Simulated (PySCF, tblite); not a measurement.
# C7H13GeN: geometry, infrared bands and NMR shifts

Wanted: the infrared bands and NMR shifts of C7H13GeN (`C#C[C@@H]1N[CH2][Ge@H]1[CH2]CC`), by calculation.

Programs: tblite 0.8.0 and PySCF 2.14.0, with density-fitted response routines of our own. Each step states its level of theory. These are calculated values for one molecule in the gas phase, unless marked as measured. Atoms count from 0, in the outputs and in this text.

### 1 Starting geometry

22 atoms, charge 0, multiplicity 1; geometry from: force field or distance geometry start.

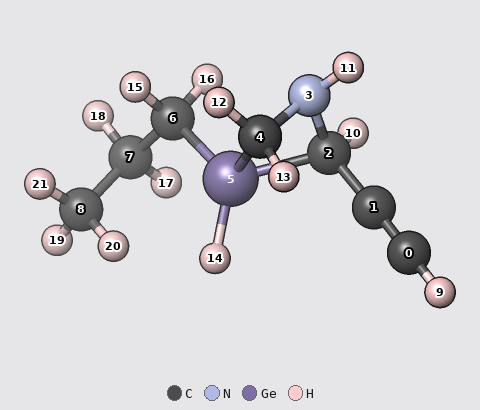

As it starts; carbon dark grey, nitrogen light blue, germanium purple, hydrogen pink, atoms numbered.

### 2 Optimising the geometry with GFN2-xTB

What the job is given:

```
{"job": {"kind": "relax", "xc": "GFN2-xTB", "basis": "xTB"}, "charge": 0, "multiplicity": 1}
C     -3.521400     2.054400     0.123900
C     -2.814700     1.113700    -0.167900
C     -1.931800    -0.022700    -0.468900
N     -2.026100    -1.127400     0.441400
C     -1.362000    -0.452300     1.544300
Ge    -0.141500     0.236200     0.180700
C      1.134200    -1.048400    -0.489500
C      2.337400    -0.439000    -1.162900
C      3.081500     0.439500    -0.195000
H     -4.152900     2.879200     0.392200
H     -2.064200    -0.354700    -1.502200
H     -2.946600    -1.551900     0.619600
H     -0.875400    -1.179800     2.210100
H     -1.926400     0.364300     2.029000
H      0.308300     1.692800     0.337000
H      1.476500    -1.713600     0.372100
H      0.614600    -1.713200    -1.195400
H      2.035200     0.103000    -2.087600
H      2.998500    -1.300200    -1.449600
H      3.870500     0.946500    -0.785000
H      2.367900     1.214400     0.213100
H      3.528000    -0.121700     0.639100
```

Launch:

```console
OMP_NUM_THREADS=1 python probes_run.py task.json out
```

One launch serves the whole session: the jobs run in the order shown.

Standard output:

```text
step      E/eV     max force
  0    -715.90997    2.849
  1    -716.17354    1.523
  2    -716.19772    4.441
  3    -716.34185    0.701
  4    -716.39419    0.918
  5    -716.45362    0.684
  6    -716.47518    0.304
  7    -716.48992    0.266
  8    -716.49826    0.223
  9    -716.50535    0.199
 10    -716.51200    0.261
 11    -716.51944    0.240
 12    -716.52780    0.236
 13    -716.53674    0.212
 14    -716.54482    0.191
 15    -716.55136    0.193
 16    -716.55766    0.180
 17    -716.56510    0.238
 18    -716.57290    0.205
 19    -716.57942    0.171
 20    -716.58395    0.146
 21    -716.58701    0.132
 22    -716.58957    0.123
 23    -716.59188    0.105
 24    -716.59389    0.109
 25    -716.59573    0.097
 26    -716.59737    0.109
 27    -716.59873    0.088
 28    -716.59993    0.082
 29    -716.60108    0.074
 30    -716.60225    0.087
 31    -716.60341    0.080
 32    -716.60445    0.084
 33    -716.60530    0.074
 34    -716.60594    0.053
 35    -716.60645    0.068
 36    -716.60700    0.082
 37    -716.60768    0.078
 38    -716.60834    0.052
 39    -716.60884    0.043
 40    -716.60923    0.042
 41    -716.60966    0.054
 42    -716.61016    0.058
 43    -716.61064    0.048
 44    -716.61098    0.034
 45    -716.61127    0.037
 46    -716.61159    0.042
 47    -716.61197    0.051
 48    -716.61229    0.049
 49    -716.61254    0.036
 50    -716.61275    0.036
 51    -716.61299    0.037
 52    -716.61325    0.031
 53    -716.61350    0.034
 54    -716.61376    0.039
 55    -716.61413    0.056
 56    -716.61469    0.068
 57    -716.61544    0.069
 58    -716.61624    0.067
 59    -716.61692    0.058
 60    -716.61750    0.057
 61    -716.61807    0.065
 62    -716.61862    0.063
 63    -716.61906    0.043
 64    -716.61937    0.028
 65    -716.61960    0.041
 66    -716.61976    0.033
 67    -716.61988    0.028
 68    -716.61999    0.023
 69    -716.62015    0.044
 70    -716.62030    0.047
 71    -716.62047    0.035
 72    -716.62062    0.026
 73    -716.62077    0.034
 74    -716.62092    0.045
 75    -716.62109    0.037
 76    -716.62125    0.030
 77    -716.62139    0.024
 78    -716.62149    0.035
 79    -716.62157    0.032
 80    -716.62161    0.013
 81    -716.62165    0.012
 82    -716.62168    0.020
 83    -716.62172    0.026
 84    -716.62176    0.021
 85    -716.62181    0.014
 86    -716.62185    0.015
 87    -716.62190    0.022
 88    -716.62195    0.025
 89    -716.62200    0.017
 90    -716.62205    0.015
 91    -716.62209    0.024
 92    -716.62215    0.027
 93    -716.62221    0.023
 94    -716.62226    0.016
 95    -716.62230    0.013
 96    -716.62233    0.018
 97    -716.62236    0.010
 98    -716.62238    0.009
```

Hardware: 1 thread of Arm Neoverse V2, shared host.

Along the way: (not every step is listed)

```tsv
step	energy from step 0 (eV)	largest force (eV/Å)
0	0.0000	2.8493
1	-0.2636	1.5227
2	-0.2877	4.4413
3	-0.4319	0.7009
4	-0.4842	0.9179
5	-0.5436	0.6836
6	-0.5652	0.3036
7	-0.5799	0.2662
8	-0.5883	0.2227
16	-0.6477	0.1799
24	-0.6839	0.1093
32	-0.6945	0.0838
40	-0.6993	0.0422
48	-0.7023	0.0488
56	-0.7047	0.0681
64	-0.7094	0.0285
72	-0.7106	0.0256
80	-0.7116	0.0134
88	-0.7120	0.0246
93	-0.7122	0.0231
94	-0.7123	0.0157
95	-0.7123	0.0132
96	-0.7124	0.0176
97	-0.7124	0.0105
98	-0.7124	0.0094
```

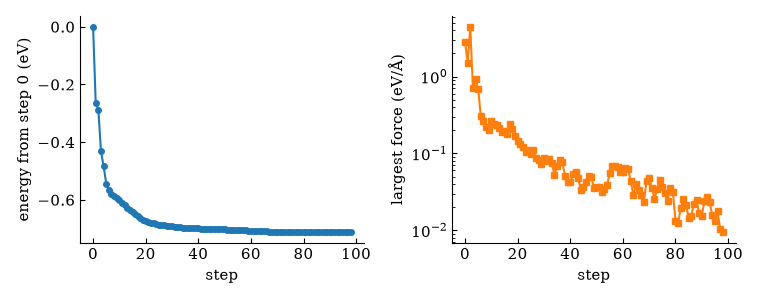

Energy and largest force along the relaxation.

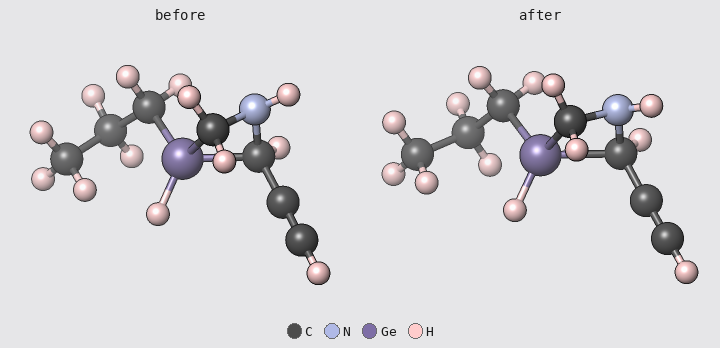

Before and after, at one scale.

Close pairs (by a distance rule), those that changed most:

```tsv
bond	before (Å)	after (Å)	change (Å)
C2–Ge5	1.922	2.031	+0.109
Ge5–C6	1.930	2.008	+0.078
C6–H15	1.141	1.090	-0.051
C4–Ge5	1.955	2.004	+0.048
C8–H20	1.130	1.089	-0.041
C2–N3	1.435	1.468	+0.034
C1–C2	1.470	1.438	-0.032
C7–H18	1.123	1.094	-0.029
```

The end geometry stands in the next job.

### 3 Vibrational analysis with GFN2-xTB

What the job is given:

```
{"job": {"kind": "ir", "xc": "GFN2-xTB", "basis": "xTB"}, "charge": 0, "multiplicity": 1}
C     -3.632869     2.038958    -0.159982
C     -2.897509     1.109927    -0.347710
C     -2.045023    -0.042484    -0.467138
N     -2.227569    -1.049939     0.585538
C     -1.384311    -0.585501     1.683370
Ge    -0.181374     0.216913     0.296374
C      1.215048    -1.015712    -0.454065
C      2.346133    -0.326210    -1.206680
C      3.303652     0.390152    -0.265302
H     -4.275098     2.859799    -0.036629
H     -2.166526    -0.494137    -1.457559
H     -3.199703    -1.201572     0.840771
H     -1.050330    -1.420029     2.301816
H     -1.861573     0.161055     2.329954
H      0.279069     1.668125     0.494126
H      1.623453    -1.613344     0.360946
H      0.684952    -1.700840    -1.117846
H      1.931576     0.391996    -1.918338
H      2.902722    -1.073639    -1.779151
H      4.088510     0.892460    -0.826179
H      2.768803     1.132286     0.325026
H      3.767555    -0.318878     0.417024
```

Standard output:

```text
mode    cm-1     km/mol
  1     -29.6      0.04
  2      49.2      0.57
  3      64.8      0.08
  4     114.3      0.66
  5     125.7      0.39
  6     138.7      0.64
  7     183.7      0.33
  8     224.8      9.35
  9     254.5      0.19
 10     326.0      1.36
 11     368.4     21.37
 12     396.7     22.09
 13     487.7      6.76
 14     497.8     35.25
 15     534.2     67.14
 16     547.6     73.48
 17     592.9     29.97
 18     633.9    102.93
 19     656.1     32.17
 20     679.0     66.39
 21     748.2     68.49
 22     781.4     31.18
 23     830.0      7.90
 24     834.7     64.60
 25     937.7      1.10
 26     982.0      6.21
 27    1009.1     24.18
 28    1013.4      3.55
 29    1053.6      1.56
 30    1057.3      5.37
 31    1088.3     12.14
 32    1116.7      8.32
 33    1133.0     22.42
 34    1174.7     10.58
 35    1188.7      5.77
 36    1230.9      4.80
 37    1245.2      4.17
 38    1271.1      4.47
 39    1316.3     18.31
 40    1343.0      4.31
 41    1412.6      5.29
 42    1445.9      0.56
 43    1460.6      1.43
 44    1490.8      0.14
 45    1495.6      3.81
 46    1501.5      2.01
 47    1763.6    518.53
 48    2257.5     25.24
 49    2860.6     75.09
 50    2885.7     55.24
 51    2948.4     48.81
 52    2950.8     53.94
 53    2957.0     19.27
 54    2968.1     55.58
 55    2974.8     32.93
 56    3018.3     52.51
 57    3031.4     42.98
 58    3036.5     37.71
 59    3335.4     40.35
 60    3385.1      1.46
```

The strongest bands and the atoms that carry them (share of the mass-weighted mode):

```tsv
cm⁻¹	km/mol	atoms
534	67.1	C6 45 %, H14 19 %, Ge5 14 %
548	73.5	C4 27 %, C2 22 %, Ge5 11 %, H9 11 %
634	102.9	H14 36 %, H9 29 %, C4 12 %
679	66.4	H9 39 %, N3 11 %
748	68.5	C6 27 %, H16 27 %, H15 22 %
835	64.6	H11 29 %, C2 20 %, C4 15 %, N3 11 %
1764	518.5	H14 98 %
2861	75.1	H13 91 %
```

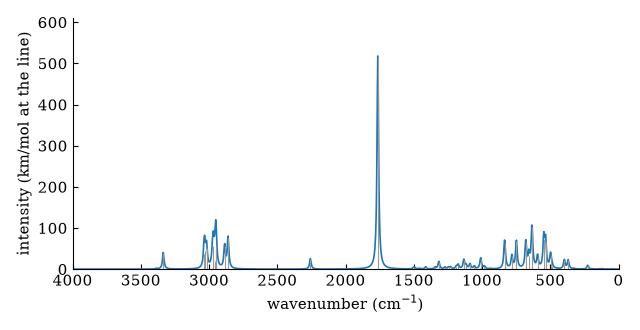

The infrared spectrum from these modes, unscaled. Lines are broadened to a width of 14 cm⁻¹ (Lorentzian).

### 4 Nuclear shieldings: PBE0/pcSseg-1

Settings changed since step 3:

```diff
@@ -1,2 +1,2 @@
-{"job": {"kind": "ir", "xc": "GFN2-xTB", "basis": "xTB"}, "charge": 0, "multiplicity": 1}
+{"job": {"kind": "nmr", "xc": "PBE0", "basis": "pcSseg-1"}, "charge": 0, "multiplicity": 1}
 C     -3.632869     2.038958    -0.159982
```

Method: GIAO PBE0/pcSseg-1 NMR shielding, non-relativistic, gas phase.

Standard output:

```text
coarse grid: 80936 points
cycle   1  E = -2405.1819150135  dE =  3.360e-01  |g| = 9.823e-01  |ddm| = 4.415e+00
cycle   2  E = -2405.1458886692  dE =  3.603e-02  |g| = 1.039e+00  |ddm| = 1.457e+00
cycle   3  E = -2405.2916131307  dE = -1.457e-01  |g| = 1.085e-01  |ddm| = 8.482e-01
cycle   4  E = -2405.2934176522  dE = -1.805e-03  |g| = 4.405e-02  |ddm| = 1.519e-01
cycle   5  E = -2405.2938463712  dE = -4.287e-04  |g| = 1.555e-02  |ddm| = 5.104e-02
cycle   6  E = -2405.2938949888  dE = -4.862e-05  |g| = 5.557e-03  |ddm| = 1.471e-02
cycle   7  E = -2405.2939023339  dE = -7.345e-06  |g| = 1.676e-03  |ddm| = 5.438e-03
final grid: 172328 points
cycle   8  E = -2405.2938736170  dE =  1.373e-06  |g| = 2.969e-03  |ddm| = 5.102e-03
cycle   9  E = -2405.2938670065  dE =  6.610e-06  |g| = 5.953e-03  |ddm| = 6.996e-03
cycle  10  E = -2405.2938756554  dE = -8.649e-06  |g| = 6.570e-04  |ddm| = 4.588e-03
cycle  11  E = -2405.2938757505  dE = -9.505e-08  |g| = 5.703e-05  |ddm| = 5.168e-04
cycle  12  E = -2405.2938757513  dE = -7.940e-10  |g| = 1.036e-05  |ddm| = 8.917e-05
converged SCF energy = -2405.2938757513

GIAO shielding tensors (ppm)
atom      isotropic    diamagn.    paramagn.     s11        s22        s33       span
  0 C      105.698     258.601    -152.903     40.324     53.655    223.115    182.791
  1 C       95.861     261.767    -165.906    -13.536      1.901    299.219    312.755
  2 C      133.529     248.558    -115.029    110.721    128.035    161.832     51.111
  3 N      210.447     321.441    -110.994    154.006    205.762    271.573    117.567
  4 C      136.470     251.417    -114.947    101.762    130.382    177.266     75.504
  5 Ge    1348.687    2753.552   -1404.865   1276.799   1366.373   1402.889    126.091
  6 C      163.547     251.391     -87.844    152.545    157.698    180.399     27.854
  7 C      164.610     246.378     -81.768    159.163    162.537    172.130     12.967
  8 C      169.142     246.853     -77.711    154.968    165.516    186.942     31.974
  9 H       29.530      34.501      -4.971     24.948     25.075     38.567     13.619
 10 H       27.695      30.305      -2.610     22.840     27.186     33.058     10.218
 11 H       31.267      31.297      -0.030     22.795     29.332     41.673     18.879
 12 H       28.452      31.061      -2.609     24.736     25.751     34.869     10.133
 13 H       27.525      30.853      -3.328     24.021     26.083     32.472      8.452
 14 H       26.159      28.955      -2.795     18.959     23.816     35.704     16.745
 15 H       30.433      32.362      -1.929     25.136     30.125     36.039     10.903
 16 H       29.601      32.329      -2.728     23.471     29.725     35.607     12.136
 17 H       30.238      31.056      -0.818     25.452     29.845     35.417      9.966
 18 H       29.765      28.506       1.258     23.872     28.355     37.067     13.196
 19 H       30.477      26.697       3.780     25.853     27.167     38.411     12.558
 20 H       30.569      30.224       0.344     25.094     31.841     34.772      9.678
 21 H       30.893      28.531       2.361     26.998     28.584     37.097     10.098
```

Wall time 53 s (1 thread of Arm Neoverse V2, shared host); peak memory 1.1 GiB.

Shifts follow as δ = σ(reference) − σ, with reference shieldings (ppm) from runs at the same level and on the same kind of geometry: 1H TMS 31.72, 13C TMS 186.9, 15N NH3 267.7, 73Ge GeMe4 1331. The references are single molecules in the gas phase, so shifts against H2O, NH3, PH3, H3PO4 or CFCl3 are not on the usual liquid scales and can be off by tens of ppm. Atoms listed in one row are averaged.

```tsv
atoms	environment	σ (ppm)	δ (ppm)
C1	alkyne carbon	95.9	91.1
C0	terminal alkyne carbon	105.7	81.2
C2	propargylic sp3 CH bonded to Ge and N	133.5	53.4
C4	sp3 CH2 bonded to Ge and N	136.5	50.5
C6	sp3 CH2 bonded to Ge	163.5	23.4
C7	sp3 CH2	164.6	22.3
C8	methyl carbon	169.1	17.8
H14	hydrogen on a germanium bonded to 3 C, in a 4-membered ring	26.16	5.56
H13	hydrogen on an sp3 CH2 bonded to Ge and N	27.53	4.19
H10	hydrogen on a propargylic sp3 CH bonded to Ge and N	27.69	4.02
H12	hydrogen on an sp3 CH2 bonded to Ge and N	28.45	3.27
H9	hydrogen on a terminal alkyne carbon	29.53	2.19
H16	hydrogen on an sp3 CH2 bonded to Ge	29.60	2.12
H18	hydrogen on an sp3 CH2	29.76	1.95
H17	hydrogen on an sp3 CH2	30.24	1.48
H15	hydrogen on an sp3 CH2 bonded to Ge	30.43	1.28
H19, H20, H21	hydrogen on a methyl carbon	30.65	1.07
H11	hydrogen on an amine nitrogen	31.27	0.45
N3	amine nitrogen	210.4	57.3
Ge5	germanium bonded to 3 C, H, in a 4-membered ring	1349	-18
```

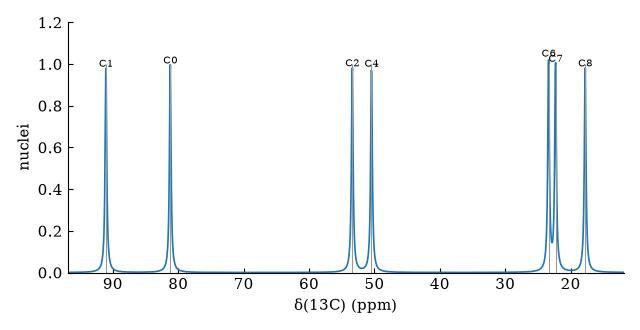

13C lines at the computed shifts, without couplings. Lines are broadened to a width of 0.29 ppm (Lorentzian).

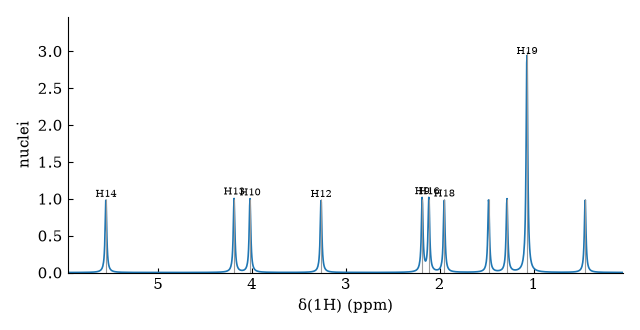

1H lines at the computed shifts, without couplings. Lines are broadened to a width of 0.02 ppm (Lorentzian).

The run also stored atomic charges by several schemes (e):

```tsv
atoms	Mulliken	IAO	Hirshfeld	ESP fit
C0	-0.40	-0.27	-0.13	-0.37
C1	0.34	-0.05	-0.06	-0.13
C2	-0.34	-0.24	-0.06	0.18
N3	-0.44	-0.41	-0.18	-0.70
C4	-0.24	-0.39	-0.12	-0.16
Ge5	0.60	0.74	0.39	0.25
C6	-0.48	-0.48	-0.14	-0.24
C7	-0.25	-0.24	-0.07	0.08
C8	-0.28	-0.42	-0.12	-0.24
```

IAO charges:

C0 -0.27; C1 -0.05; C2 -0.24; N3 -0.41; C4 -0.39; Ge5 0.74; C6 -0.48; C7 -0.24; C8 -0.42; H9 0.20; H10 0.16; H11 0.24; H12 0.14; H13 0.12; H14 -0.09; H15 0.15; H16 0.15; H17 0.13; H18 0.14; H19 0.14; H20 0.13; H21 0.14

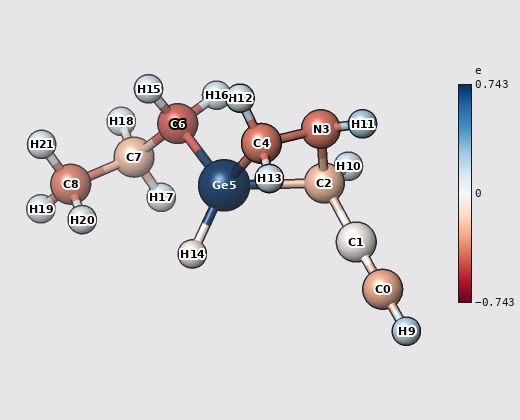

IAO charges, as colours on the atoms.

Mayer bond orders: C0–C1 2.50, C1–C2 0.91, C2–N3 0.98, N3–C4 0.95, C4–Ge5 0.94, Ge5–C6 0.96, C6–C7 1.02, C7–C8 1.05, Ge5–C2 0.85.

Ring of atoms C2, N3, C4, Ge5: NICS(0) -2.5, NICS(1) -1.1, NICS(1)zz 3.5 ppm (means of both faces).

### 5 Summary of results

```
                                                              quantity                                                                 value
                             strongest single infrared mode (GFN2-xTB)                                                 1764 cm⁻¹, 519 km/mol
                                          zero-point energy (GFN2-xTB)                                                        110.7 kcal/mol
                                13C shifts against TMS (PBE0/pcSseg-1)                          91.1, 81.2, 53.4, 50.5, 23.4, 22.3, 17.8 ppm
1H shifts against TMS (PBE0/pcSseg-1, means over atoms taken as alike)  5.56, 4.19, 4.02, 3.27, 2.19, 2.12, 1.95, 1.48, 1.28, 1.07, 0.45 ppm
                                15N shifts against NH3 (PBE0/pcSseg-1)                                                              57.3 ppm
                             73Ge shifts against GeMe4 (PBE0/pcSseg-1)                                                               -18 ppm
```

Over 98 steps the energy fell by 0.712 eV; of the close pairs, C2–Ge5 changed most, 1.922 to 2.031 Å. The lowest mode is imaginary (30i cm⁻¹), so the xTB geometry is not a minimum. The strongest single mode, at 1764 cm⁻¹, moves mainly H14. Unscaled tight-binding wavenumbers are off by several per cent, some by more. Its intensities can rank the bands wrongly. At PBE0/pcSseg-1: Shielding is most anisotropic at C1 (span 313 ppm, paramagnetic term -166 ppm). Spin-orbit coupling is left out, which matters for shieldings and couplings at and beside the heavy atoms.
